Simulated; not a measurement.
# C₅H₁₀O (SMILES C=CCC(C)O): what the fields show

Input

```
crystal:
  periodic: [false, false, false]
  atoms:
    - { symbol: C, position_ang: [2.24959, 0.01977, -0.4662] }
    - { symbol: C, position_ang: [1.42451, 0.46896, 0.48398] }
    - { symbol: C, position_ang: [0.2439, -0.3382, 0.95608] }
    - { symbol: C, position_ang: [-0.86738, -0.43451, -0.10803] }
    - { symbol: C, position_ang: [-1.48855, 0.93442, -0.39659] }
    - { symbol: O, position_ang: [-1.87697, -1.29759, 0.34571] }
    - { symbol: H, position_ang: [3.09903, 0.61991, -0.77553] }
    - { symbol: H, position_ang: [2.0878, -0.94516, -0.93691] }
    - { symbol: H, position_ang: [1.62583, 1.42934, 0.94928] }
    - { symbol: H, position_ang: [-0.16695, 0.1267, 1.87867] }
    - { symbol: H, position_ang: [0.5921, -1.3589, 1.22716] }
    - { symbol: H, position_ang: [-0.4433, -0.82912, -1.06097] }
    - { symbol: H, position_ang: [-1.90956, 1.37469, 0.53262] }
    - { symbol: H, position_ang: [-0.72945, 1.62769, -0.81664] }
    - { symbol: H, position_ang: [-2.30646, 0.82526, -1.1401] }
    - { symbol: H, position_ang: [-1.53412, -2.22327, 0.2373] }
basis:
  gaussian:
    orbitals: def2-SVP
hamiltonian:
  xc: b3lyp
output:
  orbitals: {}
  forces: true
```

Run with:

```sh
python run_energy.py
```

Not at a stationary point (largest force 1.5 eV/Å).

Computed with an electronic-structure code, SCF B3LYP, Gaussian basis.

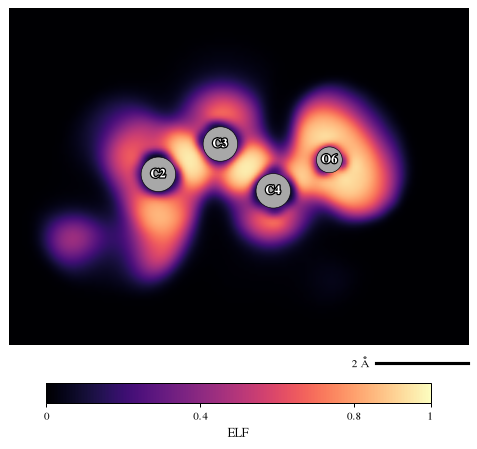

Figure 1. Electron localisation function on the plane of atoms C2, C3 and C4. Grey discs cover the atomic cores.

### Read the bonding off the picture.

- The section cuts through C and O sites.
- C–O (1.40 Å): the ELF peaks at about 0.90 between the atoms: a shared but strongly polarised pair.
- C–C (1.51 Å): the ELF peaks at about 0.95 between the atoms: a shared electron pair.
- The ELF also peaks beside O6, away from the bonds: lone-pair regions.

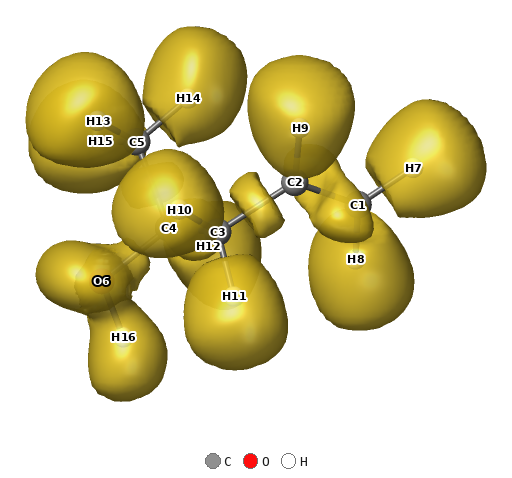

Figure 2. Isosurface of the electron localisation function at 0.75 (yellow), seen at a tilt. Core shells and regions of very low density are left out.

### Identify the bonds, lone pairs and shells in this picture.

The ELF exceeds this value in four regions between bonded C–C atoms (shared pairs), nine regions around hydrogen nuclei and one joined region spread over several atoms (H, O), in which their bonds and any lone pairs are merged. Profiles from the grid: C–C (1.34 Å): the ELF peaks at about 0.95 between the atoms; a short, multiple covalent bond.

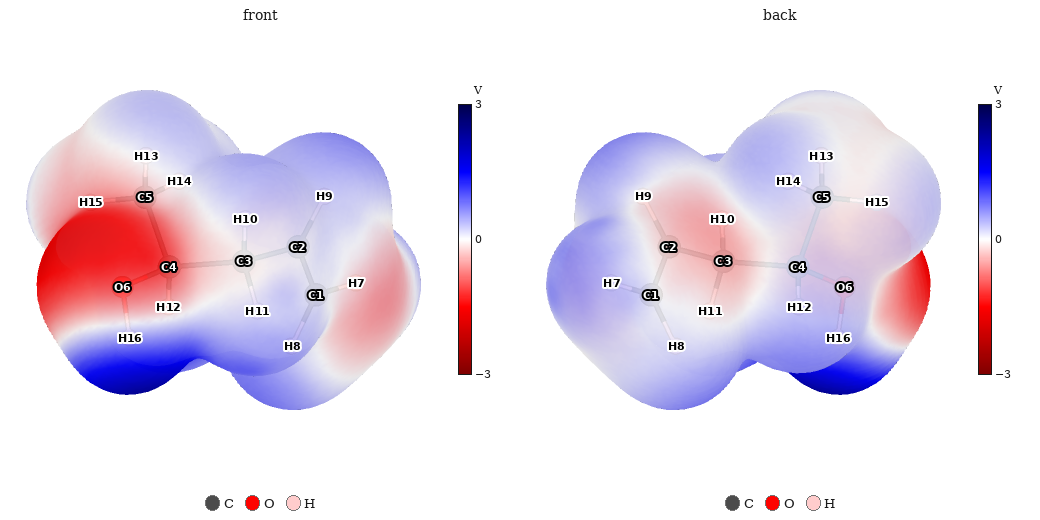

Figure 3. The molecular electrostatic potential painted on the density surface at 0.002 e/bohr³, seen from the front and from behind; the colour scale runs from red (negative) to blue (positive).

### Where is the surface potential most negative and most positive?

The most negative region (about −1.7 V) lies over O6, the most positive (about +2.2 V) over H16. O6 is a likely acceptor of a hydrogen bond.

Timing: the run behind this (16 atoms in its input) took 7.6 s on one thread of Arm Neoverse V2. The host was shared, so the time is rough. The program was a development build.
